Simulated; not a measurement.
# What CsIn (built on the sites of a database entry of NaB) distorts into, part 3 of 3

Aim: this structure of CsIn (built on the sites of a database entry of NaB) is to be tested for unstable modes, and one is followed downhill.

DFT PBEsol, scalar-relativistic, plane waves, PAW.

So far. Step 5 (Energy along the mode, all amplitudes (two of the runs …): The lowest of the steps tried is the last one, at 0.6 Å, 55.2 meV/atom below the parent; the bottom of the well need not coincide with a step. Step 7 (The new phase in its own primitive cell): The largest force component left is 0.66 meV/Å and the pressure is -0.001 GPa, within the tolerances set. The cell now holds 51.75 Å³/atom. The relaxed cell has a, b, c = 7.185, 11.270, 5.113 Å (conventional setting).

The structure was built from a prototype and need not be the compound's stable phase.

### Step 8. Modes of the new phase, k-mesh 6×6×6

A relaxed structure may still be a saddle point, so its zone-centre modes are computed. No field response is asked.

Contents of input.yaml:

```yaml
crystal:
  lattice:
    - [3.5926160387, -5.6348583469, 0.0]
    - [3.5926160387, 5.6348583469, 0.0]
    - [0.0, 0.0, 5.1126392777]
  atoms:
    - { symbol: Cs, position: [0.1774084029, 0.8225915971, 0.25] }
    - { symbol: Cs, position: [0.8225915971, 0.1774084029, 0.75] }
    - { symbol: In, position: [0.454600894, 0.545399106, 0.75] }
    - { symbol: In, position: [0.545399106, 0.454600894, 0.25] }
kpoints:
  mp_grid: { grid: [6, 6, 6] }
hamiltonian:
  xc: pbesol
scf:
  occupations: { method: methfessel_paxton, width: 0.15 }
output:
  eigenvalues: true
phonons:
  method: dfpt
```

Launch:

```sh
$ dft run input.yaml --threads 4 --pin off --max-ram 7168MiB --backend cpu --events-out ev --progress --plain --runs-dir out
```

Numbers of over 12 decimals in the logs are rounded to 6 here.

The log of the run:

```text
zone centre: on kpoints.mp_grid the ground state, and the responses unless they are solved on pairs of k-points, stand on 52 of the mesh's 216 k-points, reduced under 4 symmetry operations, with k and −k counted as one. Each operation leaves every solved displacement unchanged or reverses it
[...]
Crystal: 4 atoms, lattice volume = 206.999 Å³
Basis set: ecut = 420 eV, 4039 PW (Γ), exchange–correlation on 90×90×72 points (8 copies of the dense FFT grid, shifted against one another)
Bands: 27, of which v1, the nominal top of the filled ones, is band 22 counted from 1 (21 counted from 0)
Symmetry: 8 space group operations
k-points: 52 of 216 (irreducible under 4 space group operations, time reversal used)
[...]
SCF iter   1: F=—  HF=-22222.629834 eV  |F-HF|=—  |Δ(HF+E_count)|=         —  Δρ=2.83e-3  dr2=4.90e-2  ethr=1.77e-3  ⟨swp⟩=7.6  Hψ=7477  notcnv=0
[...]
SCF iter  10: F=-22222.619368 eV  HF=-22222.619368 eV  |F-HF|=7.28e-12  |Δ(HF+E_count)|=  8.37e-11  S|Δr|=    0.00e0  Δρ=4.07e-8  dr2=4.86e-12  ethr=1.00e-12  ⟨swp⟩=8.0  Hψ=8027  notcnv=0
SCF 1 converged in 10 iterations: F = -22222.619368 eV  dr2 = 4.86e-12
[...]
DFPT response loops at Γ: preconditioner auto → Kerker (q_TF=auto, 2.108 Å⁻¹) (partly filled bands, converged f_vac=0.052); β = 1.00, the filter's whole step (`scf.mixing.beta` (0.50) is not read by the response loops under this deck's `scf.mixing.preconditioner`; to damp them name `kerker` or `kerker_dos`, under which they read `scf.mixing.beta`, and type it under 1.00, their step now; both keys bind the ground state too); Broyden in place of MSR1
SCF converged after 10 iterations
[...]
Free energy (F): -22222.619368 eV
[...]
Internal energy: -22222.624593 eV  (E = F + TS)
E sigma→0 (E₀):  -22222.620674 eV
Entropy (-TS):   0.005226 eV (1.306 meV/atom)
Fermi energy:    5.087371 eV
[...]
--- Band table (eV; the first three rows and the last of 52) ---
  k-point 0: bands = [... 18 lower, -1.6006, 2.9305, 4.1547, 4.6056, 5.2930, 5.7682, 7.1523, 7.2597, ... 1 higher]
  k-point 1: bands = [... 18 lower, -1.4307, 2.3136, 4.2124, 4.3111, 5.5238, 6.6020, 6.6351, 7.4270, ... 1 higher]
  k-point 2: bands = [... 18 lower, -0.9264, 1.0465, 4.3302, 4.7694, 5.4409, 6.4429, 6.5280, 7.4426, ... 1 higher]
  k-point 51: bands = [... 18 lower, -0.0224, -0.0224, 4.7011, 4.7011, 5.6400, 5.6400, 7.4075, 7.4075, ... 1 higher]
--- Phonons (Γ-DFPT): 6 representative perturbations + reference, on 52 of 216 k-points (Σ response iterations 18) ---
  k mesh reduced under 4 symmetry operations, with k and −k counted as one. Each operation leaves every solved displacement unchanged or reverses it
  ASR residual: 8.849e-5 → 0.000e0 eV/Å²; symmetrization residual: 6.519e-5 eV/Å²
  ASR residual per site (eV/Å²): 7.65e-5 7.65e-5 8.85e-5 8.85e-5
  Γ frequencies (cm⁻¹): 0.00 0.00 0.00 18.53 25.39 30.25 51.87 57.19 58.15 63.21 99.77 188.76
  non-analytic LO–TO correction: not included (Born effective charges unavailable; polar crystals: no LO–TO splitting at Γ)
```

Wall time 48 s (4 threads of Arm Neoverse V2, shared host); peak memory 1.5 GiB; 3 min of CPU time.

Numbers from this step:

```yaml
sum_rule_residual_before_enforcement: 8.85e-5 eV/Å²
point_group: mmm
highest_optical_mode_at_the_zone_centre_no_lo_to_term: 188.8 cm⁻¹
lowest_optical_zone_centre_mode: 18.53 cm⁻¹
```

Patterns of degenerate modes are one choice out of their space. Modes at Γ, with each element's share of the kinetic energy:

```
mode  frequency (cm⁻¹)  symmetry  Cs %  In %
   1               0.0  acoustic    54    46
   2               0.0  acoustic    54    46
   3               0.0  acoustic    54    46
   4              18.5       B1g    27    73
   5              25.4       B1u    46    54
   6              30.2       B3g   100     0
   7              51.9        Ag   100     0
   8              57.2       B3u    46    54
   9              58.1       B2u    46    54
  10              63.2       B1g    73    27
  11              99.8        Ag     0   100
  12             188.8       B3g     0   100
```

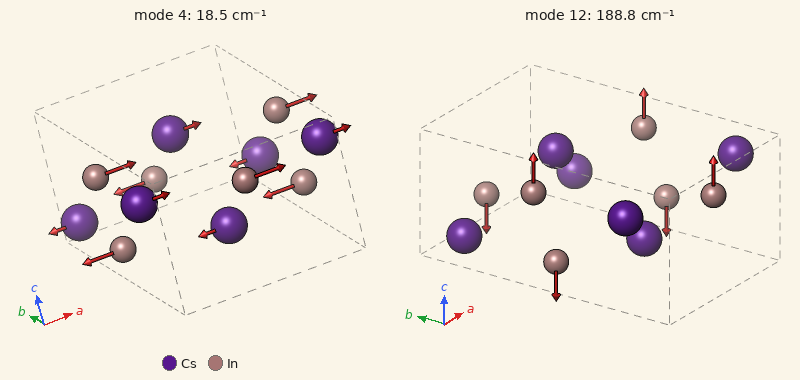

Displacement patterns of modes 4 and 12 at Γ; arrows are exaggerated. Some periodic images of atoms are drawn too.

Before it was imposed, the acoustic sum rule was missed by 8.8e-5 eV/Å². Small misses are needed for a sound result but don't prove that mesh and cutoff are converged. The lowest optical mode is real, 18.5 cm⁻¹.

### Step 9. Summary of results

- unstable mode of the parent: q = (0, -0.5, -0.5), 29i cm⁻¹
- depth at the lowest point sampled: 55.2 meV/atom
- largest atomic shift at that point: 0.6 Å
- space group reached (within 0.01 Å): Cmcm
- energy gained over the parent (first relaxation, on the mesh of the frozen mode): 494 meV/atom
- volume per atom, phase reached: 51.7 Å³
- gap on the k-mesh, phase reached: 0.226 eV
- lowest optical zone-centre mode, phase reached: 18.5 cm⁻¹
- highest optical mode at the zone centre (no LO-TO term), phase reached: 189 cm⁻¹

In words: Along this mode the structure falls into Cmcm, 494 meV/atom below the parent. At the parent's cell the well is 55.23 meV/atom deep on the steps tried, with its lowest point at a shift of 0.6 Å. That is the last step tried, so the steps alone don't bracket the bottom of the well. Relaxing atoms and cell changes the gain by +438.55 meV/atom against the lowest step (energies at zero smearing). Most of the total comes from this relaxation. The new phase has no imaginary mode at the zone centre of its cell; other wavevectors were not checked. Of the 4 patterns followed to their end from this parent, this one ends 14.4 meV/atom above the lowest, Cmcm. Each path keeps the symmetry of its pattern, so a lower phase may lie along a pattern not tried. With no gap, or one that is small against the smearing, the frequencies hang on the k mesh and the smearing, most of all near Kohn anomalies. Spin-orbit coupling is left out, which can matter for the heavy elements here. The starting cell was built on a prototype and not taken from a measurement, so the phase need not exist.

[Logs are printed without paths, hosts, clocks, repeated set-up lines and the standing remarks that a program may print on its own settings, such as how far it seeks lower states.]

[Hosts, paths, dates, database ids (printed as entryN), source tags and the programs' standing remarks are cut or masked in the printed files.]
